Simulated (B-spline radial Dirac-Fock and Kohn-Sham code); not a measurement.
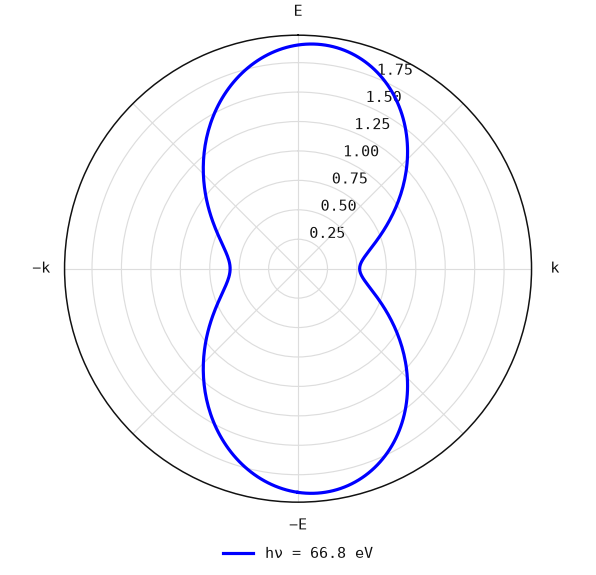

Angular distribution of photoelectrons from P3 (6p3/2) in the plane of the polarisation E (up) and the photon direction k (right), relative to an isotropic one. System: neutral francium. Computed with a radial B-spline solver: a Dirac–Hartree–Slater potential; 1 + βP₂(cos θ) + (δ + γ cos²θ) sin θ cos φ with E1 and E1–E2 terms.

What are β, γ and δ at 66.8 eV?

Answer. β = 0.900, γ = 0.302, δ = −0.027.

Is the pattern at 66.8 eV symmetric between forward and backward?

Answer. No: 45° forward of E it is 1.2 times the value 45° backward, from the non-dipole terms.
